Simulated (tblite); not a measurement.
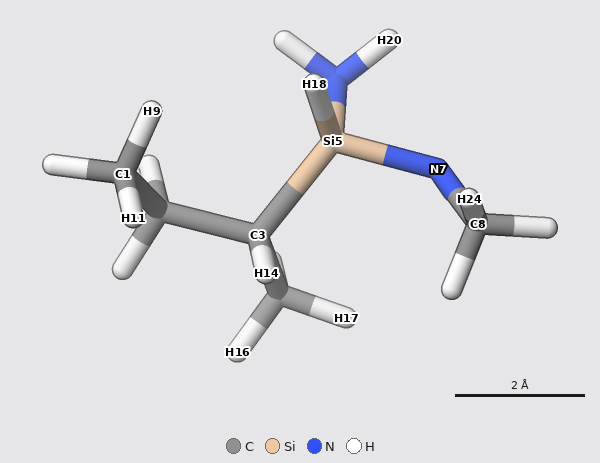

**Figure 1.** The input geometry (stick view, seen at a tilt; atoms are numbered from 1 in the order of the input).

# Geometry relaxation of C5H16N2Si (part 1 of 3)

The run: geometry relaxation of C5H16N2Si. Method and program: GFN2-xTB geometry optimisation, gas phase (tblite 0.8.0).

It belongs to a series of runs on one base structure; here: H on C replaced by CH3.

### The program's output
```
step      E/eV     max force
  0    -719.77428    1.874
  1    -719.89021    0.752
  2    -719.92206    0.565
  3    -719.97937    0.690
  4    -720.01299    0.765
  5    -720.05450    0.495
  6    -720.07678    0.394
  7    -720.08955    0.297
  8    -720.09741    0.231
  9    -720.10564    0.211
 10    -720.11252    0.189
 11    -720.11811    0.163
 12    -720.12311    0.165
 13    -720.12845    0.193
 14    -720.13342    0.222
 15    -720.13735    0.152
 16    -720.14015    0.103
 17    -720.14255    0.137
 18    -720.14521    0.153
 19    -720.14791    0.128
 20    -720.15016    0.102
 21    -720.15201    0.108
 22    -720.15383    0.118
 23    -720.15589    0.124
 24    -720.15800    0.117
 25    -720.15983    0.095
 26    -720.16139    0.109
 27    -720.16290    0.135
 28    -720.16439    0.100
 29    -720.16578    0.090
 30    -720.16722    0.081
 31    -720.16896    0.148
 32    -720.17096    0.162
 33    -720.17276    0.103
 34    -720.17405    0.061
 35    -720.17493    0.061
 36    -720.17566    0.073
 37    -720.17629    0.060
 38    -720.17680    0.048
 39    -720.17724    0.046
 40    -720.17766    0.048
 41    -720.17805    0.057
 42    -720.17842    0.049
 43    -720.17879    0.052
 44    -720.17921    0.051
 45    -720.17970    0.056
 46    -720.18019    0.052
 47    -720.18065    0.037
 48    -720.18112    0.050
 49    -720.18161    0.051
 50    -720.18211    0.054
 51    -720.18255    0.047
 52    -720.18298    0.045
 53    -720.18344    0.048
 54    -720.18395    0.052
 55    -720.18442    0.041
 56    -720.18478    0.048
 57    -720.18508    0.041
 58    -720.18539    0.034
 59    -720.18566    0.039
 60    -720.18592    0.028
 61    -720.18613    0.031
 62    -720.18630    0.033
 63    -720.18645    0.025
 64    -720.18660    0.025
 65    -720.18674    0.028
 66    -720.18686    0.026
 67    -720.18697    0.026
 68    -720.18708    0.027
 69    -720.18722    0.039
 70    -720.18740    0.036
 71    -720.18757    0.028
 72    -720.18771    0.024
 73    -720.18783    0.022
 74    -720.18797    0.032
 75    -720.18813    0.029
 76    -720.18829    0.031
 77    -720.18842    0.029
 78    -720.18855    0.029
 79    -720.18871    0.037
 80    -720.18890    0.044
 81    -720.18905    0.033
 82    -720.18918    0.021
 83    -720.18928    0.020
 84    -720.18939    0.028
 85    -720.18949    0.028
 86    -720.18956    0.027
 87    -720.18964    0.023
 88    -720.18974    0.025
 89    -720.18987    0.034
 90    -720.18999    0.029
 91    -720.19009    0.033
 92    -720.19021    0.035
 93    -720.19037    0.040
 94    -720.19058    0.052
 95    -720.19077    0.038
 96    -720.19087    0.017
 97    -720.19092    0.021
 98    -720.19099    0.025
 99    -720.19107    0.022
100    -720.19114    0.017
101    -720.19118    0.016
102    -720.19121    0.014
103    -720.19126    0.019
104    -720.19131    0.014
105    -720.19134    0.014
106    -720.19136    0.014
107    -720.19140    0.019
108    -720.19145    0.027
109    -720.19153    0.029
110    -720.19163    0.021
111    -720.19170    0.019
112    -720.19177    0.022
113    -720.19186    0.026
114    -720.19201    0.032
115    -720.19220    0.028
116    -720.19237    0.029
117    -720.19250    0.025
118    -720.19261    0.022
119    -720.19275    0.026
120    -720.19291    0.030
121    -720.19307    0.027
122    -720.19323    0.025
123    -720.19337    0.024
124    -720.19351    0.022
125    -720.19364    0.029
126    -720.19373    0.015
127    -720.19378    0.017
128    -720.19382    0.017
129    -720.19386    0.015
130    -720.19391    0.017
131    -720.19395    0.013
132    -720.19399    0.015
133    -720.19402    0.016
134    -720.19408    0.018
135    -720.19415    0.018
136    -720.19422    0.015
137    -720.19429    0.015
138    -720.19437    0.023
139    -720.19447    0.028
140    -720.19455    0.021
141    -720.19462    0.015
142    -720.19467    0.014
143    -720.19473    0.022
144    -720.19480    0.026
145    -720.19485    0.020
146    -720.19490    0.014
147    -720.19494    0.014
148    -720.19498    0.020
149    -720.19502    0.017
150    -720.19504    0.012
151    -720.19506    0.011
152    -720.19508    0.013
153    -720.19511    0.017
154    -720.19514    0.013
155    -720.19515    0.008
```

### Trajectory as extended XYZ (Å, eV, eV/Å), 20 of the 156 frames kept, from step=0 to step=155
```
24
Properties=species:S:1:pos:R:3:forces:R:3 step=0 energy=-719.77428
C    -2.1114    1.4750    1.2811   -0.4750   0.3070   0.0490
C    -2.0148    0.5682    0.0561    0.3260  -0.6190   0.7560
C    -0.7408   -0.3413    0.0690   -1.4190   0.1360  -0.3980
C    -0.9587   -1.4608   -0.9690    0.0860  -0.3760   0.4260
Si    0.8829    0.5746   -0.1686   -0.6730   0.5100   1.1760
N     1.0413    1.2349   -1.7219    0.3950   1.4990  -1.0200
N     2.2281   -0.4374   -0.2403    1.2470  -1.2540   0.6200
C     2.6668   -1.3234    0.8325   -0.1600  -0.1460  -0.3960
H    -1.3250    2.2305    1.2988   -0.0400  -0.1760  -0.0200
H    -3.0833    2.0047    1.2699    0.4520  -0.2060  -0.0050
H    -2.0721    0.9003    2.2099    0.0900   0.0430  -0.1940
H    -2.9090   -0.0746    0.0592    0.2280   0.0430  -0.0560
H    -2.0566    1.1723   -0.8372    0.1650   0.1030  -0.3350
H    -0.6831   -0.8185    1.0486   -0.1680  -0.0490   0.1300
H    -1.0536   -1.0672   -1.9778    0.0370   0.0530   0.0860
H    -1.8728   -2.0312   -0.7233    0.3290   0.2840  -0.1480
H    -0.1253   -2.1786   -0.9456   -0.2120   0.2670  -0.0700
H     1.1178    1.6389    0.8078    0.0120  -0.1180   0.4460
H     0.5042    2.0966   -1.7704    0.0190  -0.2530  -0.4830
H     2.0239    1.5213   -1.8085   -0.5510  -0.1730  -0.4150
H     2.1626   -0.9609   -1.1008    0.3620  -0.1570  -0.1480
H     3.5963   -1.8143    0.5426    0.0420   0.0320  -0.0160
H     1.9269   -2.1034    1.0395   -0.0140  -0.0580   0.0650
H     2.8440   -0.7857    1.7561   -0.0780   0.3070  -0.0510
24
Properties=species:S:1:pos:R:3:forces:R:3 step=8 energy=-720.09741
C    -2.1226    1.4768    1.2826    0.0160   0.0080  -0.0080
C    -2.0253    0.5538    0.0727   -0.0040   0.0790   0.0170
C    -0.7759   -0.3322    0.0864   -0.2210  -0.0610  -0.0290
C    -0.9606   -1.4501   -0.9484    0.0480  -0.0010  -0.0260
Si    0.8951    0.6019   -0.1386   -0.0390  -0.1190  -0.0410
N     1.0338    1.3480   -1.6961   -0.0290  -0.0980  -0.0170
N     2.2337   -0.4949   -0.2315   -0.0010   0.0180  -0.0400
C     2.6634   -1.3599    0.8377    0.0000  -0.0010   0.0700
H    -1.3146    2.2057    1.2847   -0.0350  -0.0300  -0.0200
H    -3.0726    2.0128    1.2726    0.0800  -0.0290   0.0280
H    -2.0586    0.8991    2.2055   -0.0410   0.0460  -0.0680
H    -2.9202   -0.0843    0.0558    0.1340   0.0710  -0.0230
H    -2.0239    1.1491   -0.8433   -0.0700   0.0010   0.0060
H    -0.7590   -0.8224    1.0694    0.1210   0.0480  -0.0110
H    -1.0415   -1.0436   -1.9555    0.0260   0.0450   0.0600
H    -1.8694   -2.0260   -0.7442    0.1270   0.1050   0.0050
H    -0.1183   -2.1383   -0.9301    0.0100  -0.0070   0.0060
H     1.1238    1.5627    0.9570    0.0540  -0.2030   0.0740
H     0.4633    2.1417   -1.9276   -0.1500  -0.0020   0.0560
H     1.9837    1.5459   -1.9668    0.0210  -0.0020  -0.0670
H     2.2870   -0.9875   -1.1102    0.0070   0.0540  -0.1200
H     3.6110   -1.8390    0.5731   -0.0690   0.0700   0.0370
H     1.9384   -2.1499    1.0787    0.0280   0.0380   0.0100
H     2.8177   -0.7497    1.7235   -0.0140  -0.0310   0.1000
24
Properties=species:S:1:pos:R:3:forces:R:3 step=16 energy=-720.14015
C    -2.1165    1.4874    1.2769   -0.0050  -0.0140  -0.0160
C    -2.0282    0.5671    0.0658    0.0270   0.0150   0.0050
C    -0.7793   -0.3187    0.0813   -0.0640  -0.0560  -0.0100
C    -0.9441   -1.4368   -0.9475   -0.0020  -0.0070  -0.0560
Si    0.8984    0.5779   -0.1544    0.0060  -0.0200   0.0670
N     0.9997    1.3377   -1.7049   -0.0440  -0.0690   0.0400
N     2.2368   -0.5083   -0.2398    0.0270   0.0270  -0.0320
C     2.6546   -1.3570    0.8496    0.0000   0.0330  -0.0190
H    -1.3009    2.2078    1.2771   -0.0380  -0.0340   0.0050
H    -3.0617    2.0289    1.2765    0.0420   0.0150  -0.0110
H    -2.0617    0.9025    2.1941    0.0130   0.0420  -0.0170
H    -2.9172   -0.0759    0.0488    0.0590   0.0520   0.0150
H    -2.0411    1.1627   -0.8505    0.0000  -0.0130   0.0120
H    -0.7360   -0.7977    1.0673   -0.0260   0.0120   0.0280
H    -1.0125   -1.0127   -1.9459   -0.0140  -0.0270  -0.0520
H    -1.8510   -2.0122   -0.7526    0.0340   0.0200  -0.0270
H    -0.0987   -2.1217   -0.9264   -0.0070   0.0180   0.0210
H     1.1594    1.4088    1.0293    0.0510   0.0650   0.0250
H     0.3870    2.1075   -1.9136   -0.0250  -0.0180   0.0260
H     1.9332    1.5465   -2.0248   -0.0720   0.0390   0.0040
H     2.3376   -0.9662   -1.1330    0.0490  -0.0690   0.0160
H     3.6144   -1.8155    0.6016   -0.0600  -0.0280   0.0730
H     1.9314   -2.1488    1.0922    0.0730   0.0160  -0.0710
H     2.7847   -0.7433    1.7403   -0.0260   0.0020  -0.0290
24
Properties=species:S:1:pos:R:3:forces:R:3 step=24 energy=-720.15800
C    -2.1044    1.5003    1.2720   -0.0070  -0.0040  -0.0280
C    -2.0197    0.5791    0.0614    0.0330  -0.0260   0.0080
C    -0.7794   -0.3188    0.0806   -0.0250  -0.0680  -0.0150
C    -0.9349   -1.4291   -0.9617   -0.0150  -0.0360  -0.0160
Si    0.9124    0.5566   -0.1348    0.0490   0.0330   0.0170
N     0.9475    1.3092   -1.6894   -0.0020   0.0170   0.0200
N     2.2711   -0.5068   -0.2555   -0.0280  -0.0120   0.0530
C     2.6579   -1.3487    0.8523   -0.0020  -0.0360  -0.0300
H    -1.2841    2.2148    1.2744   -0.0200  -0.0290   0.0100
H    -3.0451    2.0487    1.2639    0.0320   0.0260   0.0000
H    -2.0606    0.9176    2.1918    0.0220   0.0420  -0.0400
H    -2.9097   -0.0608    0.0513    0.0200   0.0360  -0.0080
H    -2.0354    1.1708   -0.8576    0.0270  -0.0130   0.0300
H    -0.7579   -0.8020    1.0654   -0.0170  -0.0330  -0.0020
H    -0.9980   -1.0167   -1.9669    0.0430   0.0470   0.0420
H    -1.8416   -2.0085   -0.7816    0.0050   0.0070   0.0190
H    -0.0877   -2.1114   -0.9260   -0.0190   0.0050  -0.0100
H     1.2108    1.3829    1.0535   -0.0120  -0.0240  -0.0850
H     0.3060    2.0633   -1.8659   -0.0360  -0.0030  -0.0030
H     1.8630    1.5583   -2.0301   -0.0350   0.0350  -0.0180
H     2.3763   -0.9886   -1.1377   -0.0190   0.0370   0.0560
H     3.6249   -1.8141    0.6495   -0.0110   0.0560   0.0350
H     1.9320   -2.1487    1.0537    0.0420   0.0340   0.0350
H     2.7449   -0.7276    1.7449   -0.0250  -0.0910  -0.0690
24
Properties=species:S:1:pos:R:3:forces:R:3 step=33 energy=-720.17276
C    -2.0782    1.5174    1.2581    0.0220  -0.0020  -0.0190
C    -1.9972    0.5795    0.0593    0.0200  -0.0110   0.0180
C    -0.7773   -0.3466    0.0965    0.0010   0.0040  -0.0170
C    -0.9271   -1.4331   -0.9717   -0.0020   0.0020   0.0100
Si    0.9103    0.5375   -0.1230    0.0890   0.0520  -0.0020
N     0.8856    1.3029   -1.6728   -0.0090   0.0040  -0.0050
N     2.2785   -0.5112   -0.2425   -0.0380  -0.0530   0.0240
C     2.6581   -1.3602    0.8627    0.0040  -0.0090  -0.0020
H    -1.2480    2.2197    1.2633    0.0170  -0.0270  -0.0220
H    -3.0067    2.0874    1.2317    0.0360  -0.0370   0.0230
H    -2.0454    0.9466    2.1852   -0.0330   0.0370  -0.0300
H    -2.9036   -0.0362    0.0399    0.0190   0.0270  -0.0100
H    -1.9807    1.1670   -0.8627   -0.0070  -0.0430   0.0260
H    -0.7813   -0.8497    1.0714    0.0130   0.0390  -0.0020
H    -0.9590   -0.9826   -1.9621   -0.0270  -0.0430   0.0250
H    -1.8422   -2.0061   -0.8140    0.0070   0.0340  -0.0510
H    -0.0887   -2.1271   -0.9413   -0.0200   0.0210   0.0100
H     1.2444    1.3872    1.0334   -0.0590  -0.0060   0.0150
H     0.1914    2.0157   -1.8203   -0.0340  -0.0040  -0.0110
H     1.7667    1.6172   -2.0485   -0.0140  -0.0200   0.0460
H     2.3916   -0.9841   -1.1275    0.0110   0.0020   0.0230
H     3.6509   -1.7833    0.6911   -0.0480   0.0370   0.0040
H     1.9548   -2.1873    1.0362    0.0600   0.0450  -0.0230
H     2.6913   -0.7505    1.7652   -0.0070  -0.0510  -0.0290
24
Properties=species:S:1:pos:R:3:forces:R:3 step=41 energy=-720.17805
C    -2.0594    1.5236    1.2493   -0.0020   0.0040  -0.0040
C    -1.9849    0.5777    0.0584   -0.0190   0.0030   0.0030
C    -0.7715   -0.3523    0.0990   -0.0200   0.0010  -0.0030
C    -0.9251   -1.4323   -0.9741   -0.0060   0.0010   0.0010
Si    0.9097    0.5386   -0.1169    0.0450  -0.0030  -0.0010
N     0.8570    1.3010   -1.6665    0.0190   0.0010   0.0070
N     2.2701   -0.5178   -0.2348    0.0140  -0.0130   0.0140
C     2.6584   -1.3668    0.8661    0.0080   0.0030   0.0090
H    -1.2187    2.2127    1.2484   -0.0080  -0.0030   0.0080
H    -2.9824    2.1002    1.2188    0.0220   0.0210  -0.0100
H    -2.0431    0.9632    2.1824    0.0170  -0.0010  -0.0190
H    -2.8967   -0.0276    0.0372   -0.0070  -0.0130   0.0090
H    -1.9601    1.1564   -0.8679   -0.0240   0.0030   0.0050
H    -0.7734   -0.8500    1.0758   -0.0160  -0.0140  -0.0070
H    -0.9491   -0.9777   -1.9623    0.0160  -0.0110   0.0060
H    -1.8498   -1.9939   -0.8359    0.0110   0.0040   0.0150
H    -0.0931   -2.1327   -0.9405   -0.0220  -0.0040   0.0010
H     1.2267    1.3921    1.0415   -0.0170  -0.0150   0.0040
H     0.1383    1.9905   -1.8112    0.0080  -0.0130  -0.0140
H     1.7285    1.6414   -2.0400   -0.0070   0.0110   0.0110
H     2.4010   -0.9838   -1.1204   -0.0150   0.0240   0.0040
H     3.6638   -1.7596    0.6999   -0.0320   0.0060   0.0060
H     1.9752   -2.2122    1.0244    0.0420   0.0150  -0.0350
H     2.6669   -0.7707    1.7769   -0.0070  -0.0060  -0.0110
```

Run time: the GFN2-xTB geometry optimisation behind this (24 atoms in its input) took 2.3 s on one thread of Arm Neoverse N1, with a peak memory of 0.18 GiB. The host was shared with other jobs.
